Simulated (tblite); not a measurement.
**Geometry relaxation, with input and output: C$_{7}$H$_{8}$FO (part 1 of 4)**

C$_{7}$H$_{8}$FO, multiplicity 2, computed with GFN2-xTB geometry optimisation, gas phase (tblite 0.8.0).

It belongs to a series of runs on one base structure; here: H removed from sp2 C.

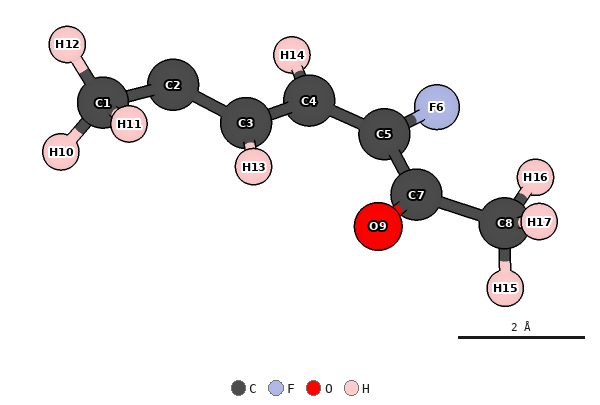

**Figure 1.** The structure as given in the input (ball-and-stick view, seen at a tilt; atoms are numbered from 1 in the order of the input). Bond lengths as drawn: C–C 1.31 to 1.50 Å, C–F 1.37 Å, C–H 1.07 to 1.12 Å and C–O 1.25 Å.

Input file:
```
{"job": {"kind": "relax", "xc": "GFN2-xTB", "basis": "xTB"}, "charge": 0, "multiplicity": 2}
C      3.480800    -0.758000     0.288500
C      2.409000     0.204200     0.724200
C      1.142100    -0.004800     0.438400
C      0.195700     0.993900     0.908000
C     -1.095900     0.907100     0.699900
F     -1.863100     1.920600     1.210200
C     -1.758000    -0.135400    -0.048000
C     -3.238800    -0.018200    -0.171600
O     -1.231200    -1.135100    -0.584600
H      3.696900    -1.509900     1.053200
H      3.163200    -1.303700    -0.642500
H      4.391000    -0.187100     0.066200
H      0.911200    -0.878600    -0.126500
H      0.585900     1.839200     1.493000
H     -3.744200    -0.756400     0.492900
H     -3.516800     1.030000     0.075300
H     -3.534700    -0.195700    -1.236900
```

The first line tells a small driver script what to run in tblite; the rest is the geometry in Å.

Machine: 1 CPU thread, shared host.

Command:
```bash
OMP_NUM_THREADS=1 python <driver script> task.json out
```

What the program printed:
```
step      E/eV     max force
  0    -753.67797    2.726
  1    -753.91465    2.574
  2    -754.03260    1.010
  3    -754.08178    0.752
  4    -754.12834    0.506
  5    -754.16290    0.454
  6    -754.18880    0.360
  7    -754.20280    0.328
  8    -754.21594    0.321
  9    -754.22741    0.291
 10    -754.23653    0.304
 11    -754.24193    0.164
 12    -754.24518    0.160
 13    -754.24796    0.156
 14    -754.25017    0.118
 15    -754.25189    0.105
 16    -754.25332    0.105
 17    -754.25443    0.088
 18    -754.25525    0.073
 19    -754.25599    0.085
 20    -754.25686    0.075
 21    -754.25787    0.084
 22    -754.25890    0.076
 23    -754.25996    0.079
 24    -754.26122    0.093
 25    -754.26271    0.115
 26    -754.26430    0.119
 27    -754.26577    0.097
 28    -754.26700    0.099
 29    -754.26796    0.075
 30    -754.26880    0.077
 31    -754.26975    0.095
 32    -754.27114    0.124
 33    -754.27324    0.128
 34    -754.27594    0.136
 35    -754.27883    0.134
 36    -754.28157    0.141
 37    -754.28411    0.117
 38    -754.28639    0.104
 39    -754.28791    0.064
 40    -754.28864    0.055
 41    -754.28908    0.046
 42    -754.28950    0.043
 43    -754.28982    0.039
 44    -754.29001    0.044
 45    -754.29022    0.034
 46    -754.29053    0.044
 47    -754.29105    0.058
 48    -754.29173    0.071
 49    -754.29267    0.076
 50    -754.29390    0.084
 51    -754.29555    0.099
 52    -754.29752    0.106
 53    -754.29947    0.119
 54    -754.30130    0.104
 55    -754.30270    0.129
 56    -754.30194    0.276
 57    -754.30476    0.073
 58    -754.30533    0.060
 59    -754.30664    0.063
 60    -754.30729    0.076
 61    -754.30852    0.075
 62    -754.30923    0.054
 63    -754.30976    0.052
 64    -754.31040    0.060
 65    -754.31124    0.065
 66    -754.31211    0.094
 67    -754.31279    0.056
 68    -754.31337    0.048
 69    -754.31379    0.047
 70    -754.31423    0.045
 71    -754.31460    0.048
 72    -754.31498    0.042
 73    -754.31536    0.053
 74    -754.31567    0.048
 75    -754.31590    0.037
 76    -754.31613    0.043
 77    -754.31642    0.038
 78    -754.31673    0.040
 79    -754.31696    0.038
 80    -754.31710    0.033
 81    -754.31721    0.024
 82    -754.31733    0.025
 83    -754.31743    0.019
 84    -754.31750    0.021
 85    -754.31756    0.021
 86    -754.31763    0.020
 87    -754.31770    0.019
 88    -754.31776    0.018
 89    -754.31779    0.017
 90    -754.31782    0.011
 91    -754.31784    0.012
 92    -754.31786    0.011
 93    -754.31787    0.009
```

Trajectory as extended XYZ (Å, eV, eV/Å), 47 of the 94 frames kept, from step=0 to step=93:
```
17
Properties=species:S:1:pos:R:3:forces:R:3 step=0 energy=-753.67797
C     3.4808   -0.7580    0.2885   -0.0900   0.6460  -0.2600
C     2.4090    0.2042    0.7242    1.2450  -2.0970  -0.8790
C     1.1421   -0.0048    0.4384    0.0630   2.1950   1.2400
C     0.1957    0.9939    0.9080    2.1060  -0.4060   0.2060
C    -1.0959    0.9071    0.6999   -1.3900   0.2230  -0.1440
F    -1.8631    1.9206    1.2102   -0.1450  -0.3540  -0.1980
C    -1.7580   -0.1354   -0.0480   -0.2570  -2.4090  -1.2490
C    -3.2388   -0.0182   -0.1716   -1.0020   0.9380  -0.3550
O    -1.2312   -1.1351   -0.5846    0.0540   1.9250   1.1450
H     3.6969   -1.5099    1.0532   -0.0350   0.2990  -0.0170
H     3.1632   -1.3037   -0.6425    0.2510   0.5380   0.7370
H     4.3910   -0.1871    0.0662   -0.0900  -0.3240   0.0530
H     0.9112   -0.8786   -0.1265   -0.8610  -0.3610  -0.3300
H     0.5859    1.8392    1.4930   -0.0770  -0.4850  -0.3650
H    -3.7442   -0.7564    0.4929    0.3250   0.6470  -0.5560
H    -3.5168    1.0300    0.0753   -0.2790  -0.8500   0.0130
H    -3.5347   -0.1957   -1.2369    0.1820  -0.1260   0.9600
17
Properties=species:S:1:pos:R:3:forces:R:3 step=2 energy=-754.03260
C     3.4830   -0.7474    0.2819    0.6170  -0.4850  -0.0980
C     2.4391    0.1516    0.7026    0.0260  -0.2660  -0.0240
C     1.1526    0.0361    0.4620    0.4140  -0.4060  -0.2260
C     0.2167    0.9883    0.9126   -0.5100   0.0760   0.1000
C    -1.1078    0.9068    0.6956    0.0890  -0.3230  -0.1970
F    -1.8695    1.9124    1.2053   -0.1680  -0.1810  -0.1120
C    -1.7830   -0.1610   -0.0608    0.1820  -0.1790  -0.0680
C    -3.2625    0.0003   -0.1810   -0.0530  -0.1270  -0.0460
O    -1.2111   -1.1153   -0.5706    0.1100   0.5510   0.3780
H     3.6960   -1.5001    1.0518    0.0440   0.2360  -0.0400
H     3.1703   -1.2897   -0.6239    0.1590   0.0870   0.0660
H     4.3907   -0.1950    0.0672    0.2660  -0.0430  -0.0360
H     0.8876   -0.8779   -0.1293   -0.5270   0.7720   0.3830
H     0.5859    1.8287    1.4850    0.0610  -0.0010  -0.0320
H    -3.7364   -0.7378    0.4774   -0.0500   0.2990  -0.2100
H    -3.5265    1.0113    0.0770   -0.4470   0.1410   0.1640
H    -3.5322   -0.1995   -1.2134   -0.2130  -0.1530   0.0000
17
Properties=species:S:1:pos:R:3:forces:R:3 step=4 energy=-754.12834
C     3.5136   -0.7646    0.2751    0.1280   0.0970  -0.0340
C     2.4557    0.1211    0.6953   -0.0780   0.1210   0.1040
C     1.1682    0.0351    0.4611   -0.0450   0.2620   0.1920
C     0.2076    0.9855    0.9175    0.2720  -0.2150  -0.0620
C    -1.1110    0.8934    0.6860   -0.0300   0.1830   0.1610
F    -1.8805    1.8985    1.1968   -0.1010  -0.1570  -0.0960
C    -1.7927   -0.1605   -0.0595    0.3400  -0.1060  -0.1140
C    -3.2703    0.0038   -0.1867    0.1130   0.1790  -0.0630
O    -1.1889   -1.0989   -0.5562   -0.1270   0.1740   0.1310
H     3.7002   -1.4880    1.0523    0.2700  -0.2510   0.2780
H     3.1816   -1.2831   -0.6177    0.1630  -0.2560  -0.3370
H     4.4072   -0.1996    0.0651    0.4300   0.0140  -0.0730
H     0.8503   -0.8395   -0.1119   -0.4910   0.1170  -0.0330
H     0.5883    1.8257    1.4809   -0.0560   0.0460   0.0120
H    -3.7389   -0.7188    0.4639   -0.2720  -0.1370   0.1540
H    -3.5534    1.0112    0.0856   -0.2820   0.0360   0.0230
H    -3.5440   -0.2092   -1.2081   -0.2350  -0.1080  -0.2430
17
Properties=species:S:1:pos:R:3:forces:R:3 step=6 energy=-754.18880
C     3.5444   -0.7740    0.2686   -0.0950   0.0950   0.0430
C     2.4705    0.1017    0.6946   -0.0640   0.1330  -0.0020
C     1.1783    0.0443    0.4688    0.0240   0.0480   0.1080
C     0.2114    0.9790    0.9225    0.0680   0.1670   0.0860
C    -1.1114    0.8910    0.6870    0.1730   0.1340   0.1640
F    -1.8963    1.8798    1.1854   -0.0710   0.1080   0.0680
C    -1.7892   -0.1550   -0.0600   -0.0210   0.1250  -0.0320
C    -3.2734    0.0129   -0.1955   -0.1210  -0.0590  -0.0200
O    -1.1725   -1.0863   -0.5427   -0.1390  -0.2270  -0.1360
H     3.7205   -1.4911    1.0664    0.2670  -0.1070  -0.0240
H     3.2031   -1.2922   -0.6305    0.2980  -0.1790  -0.0940
H     4.4455   -0.2038    0.0594    0.1230  -0.1250   0.0020
H     0.7901   -0.8002   -0.0995   -0.2170  -0.1170  -0.1490
H     0.5862    1.8247    1.4776   -0.0560   0.1390   0.1020
H    -3.7553   -0.7088    0.4597   -0.0690  -0.0650   0.0500
H    -3.5920    1.0124    0.0929   -0.0390  -0.1120  -0.1520
H    -3.5669   -0.2225   -1.2152   -0.0620   0.0430  -0.0120
17
Properties=species:S:1:pos:R:3:forces:R:3 step=8 energy=-754.21594
C     3.5544   -0.7746    0.2683    0.0650  -0.0850   0.0010
C     2.4760    0.1015    0.6945   -0.1470  -0.0980  -0.1620
C     1.1795    0.0472    0.4757    0.0770  -0.0880  -0.0210
C     0.2181    0.9870    0.9306   -0.0650   0.1580   0.0800
C    -1.1050    0.8967    0.6959   -0.0670  -0.0370  -0.0480
F    -1.9069    1.8779    1.1845    0.0430   0.0990   0.0810
C    -1.7858   -0.1482   -0.0633   -0.1670   0.0250   0.0310
C    -3.2803    0.0119   -0.2000   -0.0470  -0.1040   0.0260
O    -1.1777   -1.0895   -0.5426   -0.1640  -0.0290  -0.0700
H     3.7465   -1.4979    1.0698    0.1270   0.0920  -0.2060
H     3.2325   -1.3073   -0.6411    0.2720  -0.0040   0.1700
H     4.4697   -0.2138    0.0573   -0.1170  -0.1410   0.0590
H     0.7507   -0.7862   -0.1009    0.0520   0.0470   0.0110
H     0.5822    1.8348    1.4837    0.0250   0.2010   0.1610
H    -3.7670   -0.7086    0.4609    0.0640  -0.0010  -0.0430
H    -3.6124    1.0073    0.0865    0.0210  -0.0790  -0.1510
H    -3.5815   -0.2260   -1.2201    0.0260   0.0460   0.0810
17
Properties=species:S:1:pos:R:3:forces:R:3 step=10 energy=-754.23653
C     3.5631   -0.7775    0.2687    0.1200  -0.1200  -0.0370
C     2.4767    0.0954    0.6842   -0.1740  -0.1870  -0.1640
C     1.1766    0.0476    0.4809    0.0270   0.0240  -0.0410
C     0.2210    1.0019    0.9411   -0.0520   0.0260   0.0220
C    -1.1027    0.9017    0.7019   -0.1670  -0.0400  -0.1060
F    -1.9119    1.8830    1.1893    0.1010  -0.0070   0.0230
C    -1.7919   -0.1438   -0.0652   -0.0810  -0.0420   0.0850
C    -3.2882    0.0058   -0.2018    0.0280   0.0080   0.0360
O    -1.1956   -1.0928   -0.5472   -0.0930   0.1270   0.0090
H     3.7768   -1.4999    1.0609    0.0100   0.0450  -0.0480
H     3.2742   -1.3219   -0.6407    0.0990  -0.0180   0.0840
H     4.4826   -0.2298    0.0594   -0.0560   0.0670   0.0450
H     0.7236   -0.7747   -0.1030    0.1550   0.1190   0.1040
H     0.5798    1.8558    1.4994   -0.0130   0.0130   0.0440
H    -3.7731   -0.7111    0.4610    0.0570  -0.0430  -0.0170
H    -3.6267    0.9982    0.0708   -0.0070   0.0740  -0.0400
H    -3.5914   -0.2259   -1.2201    0.0450  -0.0460   0.0030
17
Properties=species:S:1:pos:R:3:forces:R:3 step=12 energy=-754.24518
C     3.5707   -0.7829    0.2673    0.0120  -0.0080  -0.0180
C     2.4737    0.0819    0.6720   -0.0230  -0.0480  -0.0280
C     1.1734    0.0510    0.4812   -0.0150   0.0790  -0.0100
C     0.2178    1.0079    0.9453    0.0010  -0.0310  -0.0230
C    -1.1065    0.9024    0.6999   -0.0110   0.0370   0.0130
F    -1.9093    1.8850    1.1925    0.0160   0.0110   0.0170
C    -1.7997   -0.1435   -0.0615    0.0010   0.0320   0.0340
C    -3.2916    0.0049   -0.2011   -0.0390   0.0560   0.0120
O    -1.2055   -1.0891   -0.5491   -0.0080   0.0180  -0.0120
H     3.7888   -1.4991    1.0563    0.0110  -0.0600   0.1000
H     3.2950   -1.3291   -0.6371    0.0360  -0.1200  -0.0950
H     4.4849   -0.2314    0.0626    0.0240   0.1570   0.0210
H     0.7207   -0.7655   -0.0992    0.0390  -0.0080   0.0090
H     0.5777    1.8636    1.5071   -0.0700  -0.0850  -0.0280
H    -3.7723   -0.7140    0.4599    0.0030  -0.0480   0.0220
H    -3.6324    0.9983    0.0629   -0.0210   0.0820   0.0060
H    -3.5922   -0.2285   -1.2193    0.0440  -0.0650  -0.0200
17
Properties=species:S:1:pos:R:3:forces:R:3 step=14 energy=-754.25017
C     3.5779   -0.7883    0.2648   -0.0170  -0.0050  -0.0130
C     2.4720    0.0695    0.6624    0.0520   0.0510   0.0500
C     1.1709    0.0571    0.4798    0.0580  -0.0260  -0.0300
C     0.2146    1.0097    0.9465    0.0260  -0.0200  -0.0300
C    -1.1093    0.9046    0.6995    0.0220   0.0270   0.0500
F    -1.9075    1.8871    1.1958   -0.0400   0.0430   0.0290
C    -1.8049   -0.1410   -0.0575   -0.0060   0.0640  -0.0370
C    -3.2966    0.0076   -0.1999   -0.0330   0.0170   0.0030
O    -1.2122   -1.0844   -0.5503    0.0180  -0.0210  -0.0030
H     3.7977   -1.5016    1.0594    0.0000  -0.0010   0.0370
H     3.3125   -1.3419   -0.6407    0.0630  -0.0780  -0.0470
H     4.4880   -0.2221    0.0662   -0.0500   0.0800   0.0240
H     0.7192   -0.7585   -0.0958   -0.0440  -0.0870  -0.0670
H     0.5716    1.8635    1.5106   -0.0510  -0.0440  -0.0090
H    -3.7717   -0.7180    0.4601   -0.0140   0.0230   0.0120
H    -3.6389    1.0037    0.0582   -0.0210   0.0050   0.0050
H    -3.5902   -0.2350   -1.2196    0.0380  -0.0280   0.0240
17
Properties=species:S:1:pos:R:3:forces:R:3 step=16 energy=-754.25332
C     3.5817   -0.7926    0.2624   -0.0010  -0.0050   0.0060
C     2.4733    0.0645    0.6587    0.0200   0.0090   0.0200
C     1.1718    0.0586    0.4763    0.0300  -0.0890  -0.0460
C     0.2142    1.0094    0.9451    0.0090  -0.0270  -0.0270
C    -1.1107    0.9079    0.7020   -0.0090  -0.0130   0.0000
F    -1.9080    1.8914    1.2002   -0.0070   0.0060   0.0170
C    -1.8081   -0.1360   -0.0571   -0.0050   0.0280  -0.0240
C    -3.3011    0.0102   -0.1986    0.0250  -0.0100   0.0000
O    -1.2172   -1.0811   -0.5509    0.0080   0.0380   0.0240
H     3.8038   -1.5029    1.0632   -0.0090   0.0640  -0.0370
H     3.3290   -1.3556   -0.6454    0.0670   0.0120   0.0530
H     4.4860   -0.2107    0.0704   -0.0800  -0.0060   0.0150
H     0.7168   -0.7594   -0.0976   -0.0220  -0.0390  -0.0470
H     0.5645    1.8612    1.5131    0.0080  -0.0010   0.0140
H    -3.7723   -0.7195    0.4614   -0.0140   0.0700   0.0050
H    -3.6444    1.0079    0.0551   -0.0280  -0.0370   0.0000
H    -3.5863   -0.2410   -1.2187    0.0050   0.0000   0.0270
17
Properties=species:S:1:pos:R:3:forces:R:3 step=18 energy=-754.25525
C     3.5826   -0.7943    0.2617    0.0000   0.0260   0.0240
C     2.4747    0.0625    0.6582   -0.0570  -0.0380  -0.0250
C     1.1736    0.0547    0.4715   -0.0480  -0.0360  -0.0160
C     0.2149    1.0068    0.9421   -0.0010  -0.0210  -0.0050
C    -1.1116    0.9094    0.7036    0.0010  -0.0070  -0.0250
F    -1.9082    1.8942    1.2038    0.0360  -0.0290   0.0040
C    -1.8099   -0.1313   -0.0581    0.0120  -0.0050   0.0220
C    -3.3022    0.0117   -0.1978    0.0220   0.0000  -0.0040
O    -1.2189   -1.0774   -0.5501    0.0110   0.0380   0.0070
H     3.8059   -1.5001    1.0641    0.0110   0.0350  -0.0030
H     3.3413   -1.3627   -0.6454    0.0300   0.0320   0.0460
H     4.4796   -0.2033    0.0737   -0.0010  -0.0050  -0.0060
H     0.7156   -0.7640   -0.1024    0.0120   0.0010  -0.0240
H     0.5608    1.8583    1.5145    0.0390  -0.0260  -0.0060
H    -3.7733   -0.7161    0.4630   -0.0140   0.0480   0.0230
H    -3.6485    1.0083    0.0536   -0.0270  -0.0150  -0.0050
H    -3.5832   -0.2446   -1.2166   -0.0240   0.0030  -0.0070
17
Properties=species:S:1:pos:R:3:forces:R:3 step=20 energy=-754.25686
C     3.5837   -0.7936    0.2629    0.0010   0.0390   0.0220
C     2.4719    0.0574    0.6557   -0.0620  -0.0260  -0.0230
C     1.1717    0.0488    0.4666   -0.0670   0.0170   0.0090
C     0.2153    1.0032    0.9395   -0.0030  -0.0050   0.0150
C    -1.1118    0.9103    0.7033    0.0160   0.0140  -0.0030
F    -1.9061    1.8943    1.2073    0.0290  -0.0100   0.0110
C    -1.8111   -0.1272   -0.0573    0.0070  -0.0180   0.0160
C    -3.3022    0.0131   -0.1977   -0.0270   0.0120  -0.0030
O    -1.2187   -1.0720   -0.5491    0.0140  -0.0210  -0.0310
H     3.8091   -1.4951    1.0652    0.0300  -0.0100   0.0630
H     3.3545   -1.3664   -0.6420   -0.0150   0.0070  -0.0140
H     4.4749   -0.1974    0.0760    0.0660   0.0340  -0.0100
H     0.7139   -0.7676   -0.1086   -0.0020  -0.0120  -0.0340
H     0.5609    1.8537    1.5150    0.0520  -0.0490  -0.0230
H    -3.7755   -0.7091    0.4661   -0.0090   0.0000   0.0360
H    -3.6547    1.0073    0.0519   -0.0040   0.0280  -0.0140
H    -3.5828   -0.2475   -1.2152   -0.0270   0.0010  -0.0170
17
Properties=species:S:1:pos:R:3:forces:R:3 step=22 energy=-754.25890
C     3.5868   -0.7909    0.2659    0.0270   0.0050   0.0040
C     2.4639    0.0478    0.6501    0.0150   0.0060   0.0040
C     1.1646    0.0409    0.4598    0.0010   0.0050  -0.0030
C     0.2153    0.9981    0.9373   -0.0090  -0.0030   0.0160
C    -1.1116    0.9122    0.7025   -0.0080   0.0030   0.0230
F    -1.9014    1.8941    1.2133   -0.0140   0.0340   0.0210
C    -1.8127   -0.1231   -0.0555   -0.0220  -0.0200  -0.0320
C    -3.3044    0.0156   -0.1976   -0.0500   0.0060   0.0090
O    -1.2184   -1.0653   -0.5500   -0.0220  -0.0550  -0.0470
H     3.8170   -1.4881    1.0710    0.0270   0.0040   0.0660
H     3.3736   -1.3714   -0.6379   -0.0420   0.0050  -0.0250
H     4.4735   -0.1869    0.0789    0.0470   0.0420   0.0100
H     0.7100   -0.7725   -0.1198   -0.0380  -0.0210  -0.0400
H     0.5653    1.8443    1.5149    0.0660  -0.0300  -0.0110
H    -3.7795   -0.6993    0.4729    0.0040  -0.0310   0.0230
H    -3.6644    1.0083    0.0478    0.0380   0.0520  -0.0280
H    -3.5847   -0.2517   -1.2142   -0.0200   0.0000   0.0100
17
Properties=species:S:1:pos:R:3:forces:R:3 step=24 energy=-754.26122
C     3.5920   -0.7871    0.2701    0.0400  -0.0270  -0.0050
C     2.4554    0.0381    0.6446    0.0730   0.0130   0.0180
C     1.1566    0.0313    0.4516    0.0760  -0.0420  -0.0340
C     0.2147    0.9915    0.9357   -0.0040  -0.0260  -0.0100
C    -1.1125    0.9140    0.7029   -0.0320  -0.0340   0.0240
F    -1.8966    1.8961    1.2214   -0.0360   0.0230   0.0030
C    -1.8154   -0.1210   -0.0560   -0.0400   0.0020  -0.0430
C    -3.3095    0.0184   -0.1967   -0.0080  -0.0050   0.0160
O    -1.2206   -1.0616   -0.5544   -0.0880  -0.0110  -0.0230
H     3.8269   -1.4790    1.0819    0.0100   0.0570  -0.0040
H     3.3898   -1.3748   -0.6341   -0.0250   0.0250   0.0260
H     4.4747   -0.1727    0.0827   -0.0310   0.0020   0.0340
H     0.7041   -0.7796   -0.1352   -0.0390   0.0170  -0.0090
H     0.5766    1.8314    1.5136    0.0500  -0.0060   0.0070
H    -3.7834   -0.6906    0.4825    0.0140  -0.0160  -0.0100
H    -3.6709    1.0134    0.0413    0.0680   0.0310  -0.0300
H    -3.5888   -0.2558   -1.2124   -0.0270  -0.0040   0.0410
17
Properties=species:S:1:pos:R:3:forces:R:3 step=26 energy=-754.26430
C     3.6003   -0.7826    0.2756    0.0030  -0.0050   0.0030
C     2.4493    0.0275    0.6394    0.0390   0.0060   0.0120
C     1.1512    0.0169    0.4390    0.0620  -0.0270  -0.0280
C     0.2141    0.9803    0.9328    0.0200  -0.0390  -0.0320
C    -1.1154    0.9136    0.7054    0.0070  -0.0530   0.0060
F    -1.8926    1.8996    1.2313   -0.0060  -0.0530  -0.0400
C    -1.8217   -0.1185   -0.0595   -0.0250   0.0300   0.0130
C    -3.3168    0.0222   -0.1943    0.0350   0.0090   0.0060
O    -1.2298   -1.0588   -0.5628   -0.1110   0.0420  -0.0010
H     3.8395   -1.4635    1.0968    0.0100   0.0580  -0.0560
H     3.4051   -1.3759   -0.6275    0.0190   0.0190   0.0600
H     4.4747   -0.1540    0.0899   -0.0590  -0.0310   0.0280
H     0.6951   -0.7884   -0.1562    0.0060   0.0610   0.0320
H     0.5959    1.8126    1.5111   -0.0190  -0.0230  -0.0040
H    -3.7870   -0.6810    0.4946    0.0110   0.0240  -0.0280
H    -3.6722    1.0230    0.0310    0.0590  -0.0020  -0.0090
H    -3.5967   -0.2609   -1.2071   -0.0500  -0.0150   0.0390
```

Run time: the GFN2-xTB geometry optimisation behind this (17 atoms in its input) needed 0.62 s on one thread of Arm Neoverse V1, with a peak memory of 0.17 GiB. The machine was shared, so the time is rough.
